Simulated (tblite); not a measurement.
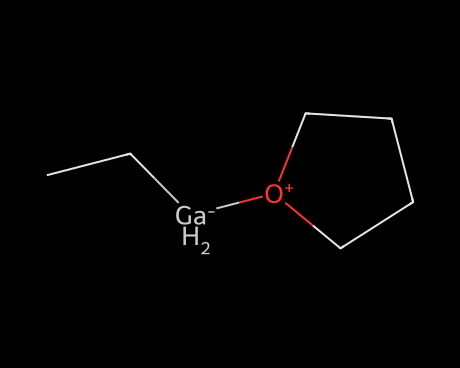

The picture comes from a calculation with tblite.

2D structure.

Question: Give its SMILES.

Answer: C[CH2][GaH2-][O+]1CCCC1

Question: What is the molecular formula?

Answer: C6H15GaO.

Question: An optimisation with GFN2-xTB gave a structure of which point group?

Answer: C1. Other conformers may differ.

Run time: the GFN2-xTB harmonic vibrations run behind this (23 atoms in its input) took 0.77 s on one thread of Arm Neoverse V2, with a peak memory of 0.19 GiB. The host was shared with other jobs, which can slow a run.
